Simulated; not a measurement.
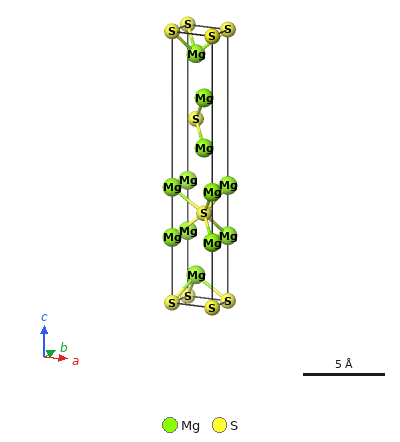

*The structure (ball-and-stick view of the cell 3 times as large as that of the calculation, set on its symmetry axes, seen slightly off an axis).*

Single-point calculation, with input and output: Mg2S

Mg2S (R3m, 3 atoms in the cell), computed with DFT, PBE, plane waves, PAW, no spin polarisation.

The structure was made by swapping elements on the sites of another compound; it need not be a known phase.

The input
```yaml
crystal:
  lattice:
    - [1.7914306952, 1.0342829941, 5.6717309672]
    - [-1.7914306952, 1.0342829941, 5.6717309672]
    - [0.0, -2.0685659882, 5.6717309672]
  atoms:
    - { symbol: Mg, position: [0.2406326515, 0.2406326515, 0.2406326515] }
    - { symbol: Mg, position: [0.4256159226, 0.4256159226, 0.4256159226] }
    - { symbol: S, position: [0.0004514259, 0.0004514259, 0.0004514259] }
basis:
  ecutwfc: 420
kpoints:
  mp_grid: { grid: [22, 22, 22] }
hamiltonian:
  xc: pbe
scf:
  occupations: { method: gaussian, width: 0.1 }
  n_extra_bands: 4
output:
  forces: true
  eigenvalues: true
  stress: true
```

Command:
```bash
dft run input.yaml --threads 1 --pin off --max-ram 2560MiB --backend cpu --events-out ev --progress --plain --runs-dir out
```

The program's output
```
basis.fft_grid_basis auto: the FFT boxes are laid along the combinations [[1, 0, -1], [0, 1, -1], [0, 0, 1]] of the cell's own vectors, 3.583, 3.583 and 6.037 Å long. The dense box has 24×24×45 points. Along the cell's own vectors, as sized, it would have 45×45×45, 3.52 times as many. Of the 6 symmetry operations that the crystal satisfies within crystal.symmetry.tolerance (time reversal apart; of a slab, those that keep its plane) the dense box along the cell's own vectors carries 6, and the one as laid loses 4 of those. basis.fft_grid_basis: typed keeps the cell's own vectors: state it where this run's energies or levels are differenced outside the engine with another run's, or held beside a run that keeps those vectors.
scf.n_extra_bands = 4 over 13 filled bands (N_el = 26.0): the run solves 17 bands
Engine: dft, aarch64-unknown-linux-gnu
Pseudopotentials: kind: paw
Pseudopotential: Mg, paw, valence charge 10, recommended cutoff 420 eV (normal), Mg.paw
Pseudopotential: S, paw, valence charge 6, recommended cutoff 420 eV (normal), S.paw
Functional definition: PBE
  parameter kappa = 0.804
  parameter beta = 0.06672455060314922
  exchange = pbe_x(kappa = kappa, mu = beta*pi^2/3)
  correlation = pbe_c(beta = beta)
Crystal: 3 atoms, lattice volume = 63.053 Å³
Basis set: ecut = 420 eV, 1207 PW (Γ), FFT grids on a1−a3, a2−a3, a3, exchange–correlation on 48×48×90 points (8 copies of the dense FFT grid, shifted against one another)
Bands: 17, of which v1, the nominal top of the filled ones, is band 13 counted from 1 (12 counted from 0)
Symmetry: 6 space group operations
Space group: R3m (ITA 160), of the structure as read, at distance tolerance 4.0e-5 Å
k-points: 1024 of 10648 (time reversal used)
Non-local potential: Mg, projectors of the file, l = 0: 3, l = 1: 2, l = 2: 1
Non-local potential: S, projectors of the file, l = 0: 2, l = 1: 2, l = 2: 2
PAW form: soft (Blöchl's): semilocal exchange-correlation on the pseudo side does not see the compensation charge
PAW one-centre angular grid: Mg, 110 points (default); XC on 64 Gauss nodes
PAW one-centre angular grid: S, 110 points (default); XC on 64 Gauss nodes
Initial density: superposition of atomic densities (neutral atoms: chi_scale 0, normalization atom), corrected by the library's trained network
Initial wavefunctions: pseudopotential atomic-orbital guess
Functional: x = pbe(κ = 0.804, μ = 0.2195149727645171), c = pbe(β = 0.06672455060314922)
SCF iter   1: F=—  HF=-4751.997325 eV  |F-HF|=—  |Δ(HF+E_count)|=         —  Δρ=2.05e-3  dr2=7.54e-3  ethr=1.77e-3  ⟨swp⟩=5.7  Hψ=84844  notcnv=0
preconditioner: auto → Kerker (q_TF=auto, 2.354 Å⁻¹)  [metal: Δε(μ)=0.014 eV  Ē_g=9.109 eV  σ=0.100 eV  W_gap=0.08  n_scr=16 (ndim 8)  ℏωp=14.8 eV  f_vac=0.000  D(μ)=0.34/eV (n_scr^D=0)]
SCF iter   2: F=—  HF=-4751.994523 eV  |F-HF|=—  |Δ(HF+E_count)|=   2.80e-3  Δρ=1.57e-3  dr2=5.05e-3  ethr=2.90e-5  ⟨swp⟩=1.9  Hψ=28206  notcnv=0
SCF iter   3: F=—  HF=-4751.993440 eV  |F-HF|=—  |Δ(HF+E_count)|=   1.08e-3  Δρ=7.54e-4  dr2=1.59e-3  ethr=1.94e-5  ⟨swp⟩=1.6  Hψ=19897  notcnv=0
SCF iter   4: F=—  HF=-4751.992956 eV  |F-HF|=—  |Δ(HF+E_count)|=   4.84e-4  Δρ=6.38e-4  dr2=3.86e-4  ethr=6.12e-6  ⟨swp⟩=2.0  Hψ=20521  notcnv=0
SCF iter   5: F=—  HF=-4751.992901 eV  |F-HF|=—  |Δ(HF+E_count)|=   5.48e-5  Δρ=2.30e-4  dr2=4.94e-5  ethr=1.48e-6  ⟨swp⟩=2.0  Hψ=22476  notcnv=0
SCF iter   6: F=—  HF=-4751.992866 eV  |F-HF|=—  |Δ(HF+E_count)|=   3.45e-5  Δρ=1.24e-4  dr2=1.07e-5  ethr=1.90e-7  ⟨swp⟩=2.1  Hψ=21103  notcnv=0
SCF iter   7: F=—  HF=-4751.992862 eV  |F-HF|=—  |Δ(HF+E_count)|=   4.29e-6  Δρ=2.98e-5  dr2=8.14e-7  ethr=4.13e-8  ⟨swp⟩=3.0  Hψ=32299  notcnv=0
SCF iter   8: F=-4751.992862 eV  HF=-4751.992862 eV  |F-HF|=2.46e-8  |Δ(HF+E_count)|=   2.09e-7  Δρ=6.49e-6  dr2=5.16e-8  ethr=3.85e-10  ⟨swp⟩=3.2  Hψ=68166  notcnv=0
SCF 1 converged in 8 iterations: F = -4751.992862 eV  dr2 = 5.16e-8
  greatest PAW one-centre occupation: 1.000 electrons in one spin orbital (limit 2), on the Mg atom at site 1 (counted from 0), in its partial waves of l = 0
SCF converged after 8 iterations
Free energy (F): -4751.992862 eV
Harris-Foulkes:  -4751.992862 eV  (|F-HF|=2.46e-8)
Internal energy: -4751.991188 eV  (E = F + TS)
E sigma→0 (E₀):  -4751.992025 eV
Entropy (-TS):   -0.001674 eV (-0.558 meV/atom)
Fermi energy:    6.355828 eV
--- Per-component energies (eV) ---
  E_band       = -710.166905
  E_kinetic    = 259.132120
  E_local      = -3403.702638  (includes V_loc(G=0)·N_el)
  E_nonlocal   = 219.454022
  E_hartree    = 1220.110332
  E_xc         = -155.419488
  E_vxc        = -162.717483  (∫ρ·V_xc dr)
  E_paw        = -1185.887883  (= ΣΔE_a)
  E_vpaw       = -62.553675  (= ΣTr[D̂ρ^β])
  E_aug_tail   = -0.000004  (compensation charges beyond the density's cutoff)
  E_ewald      = -1705.677650
  E_smearing   = -0.001674  (= −TS)
  E_closure    = 0.000000  (closes the sum)
  Σ components = -4751.992862   (vs F -4751.992862, Δ=0.00e0)
--- Forces (eV/Å), atoms counted from 1 ---
  atom   1  Mg     0.00000000    -0.00000000     0.00170535
  atom   2  Mg     0.00000000     0.00000000    -0.00248760
  atom   3  S      0.00000000    -0.00000000     0.00074397
  max |Σ_I F_I| component: 3.83e-5 eV/Å
--- Stress (GPa, compression-positive) ---
        0.027685      -0.000000      -0.000000
        0.000000       0.027685      -0.000000
        0.000000      -0.000000       0.036472
  P = ⅓ Tr σ = 0.0306 GPa (0.306 kbar)
--- Band table (eV; the first three rows and the last of 1024) ---
  k-point 0: bands = ["-69.9239", "-69.8777", "-36.6801", "-36.6801", "-36.6710", "-36.6422", "-36.6422", "-36.6055", "-7.5997", "1.0005", "2.2747", "4.5853", "4.5853", "9.7590", "11.1897", "12.8551", "12.8551"]
  k-point 1: bands = ["-69.9238", "-69.8777", "-36.6803", "-36.6802", "-36.6710", "-36.6423", "-36.6423", "-36.6055", "-7.5826", "1.0158", "2.3031", "4.4685", "4.5616", "9.8863", "11.1190", "12.7061", "12.9232"]
  k-point 2: bands = ["-69.9238", "-69.8777", "-36.6806", "-36.6803", "-36.6709", "-36.6427", "-36.6423", "-36.6055", "-7.5322", "1.0620", "2.3798", "4.1644", "4.4938", "10.2064", "10.9073", "12.3742", "13.1021"]
  k-point 1023: bands = ["-69.9238", "-69.8777", "-36.6802", "-36.6802", "-36.6693", "-36.6422", "-36.6422", "-36.6072", "-7.5659", "-0.1506", "4.5795", "4.5795", "5.0681", "7.4402", "10.3096", "12.7289", "12.7289"]
```

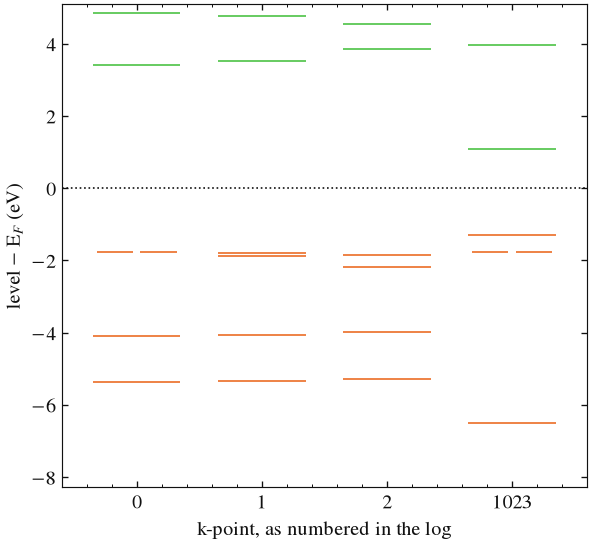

*Kohn–Sham levels near the Fermi level (dotted) at the few k-points that the log prints; levels within 0.02 eV of each other stand side by side.*

The system is metallic on the full mesh.

Key numbers

- outcome: converged
- space group (tolerance 0.01 Å): R3m (160)
- electrons treated: 26
- free energy: −4751.9929 eV
- Fermi energy: 6.356 eV
- gap on the k-point mesh: none (metallic)
- pressure: 0.03 GPa
- largest force (length of the vector): 0.002 eV/Å
- hardware: 1 thread of Arm Neoverse V1, 24 GiB of memory available, shared host
- wall time: 1.9 min
- peak memory: 1.2 GiB

Notes

Settings chosen away from the usual ones: kpoints.mp_grid.grid set to [22, 22, 22] (from [18, 18, 18]); scf.n_extra_bands set to 4.
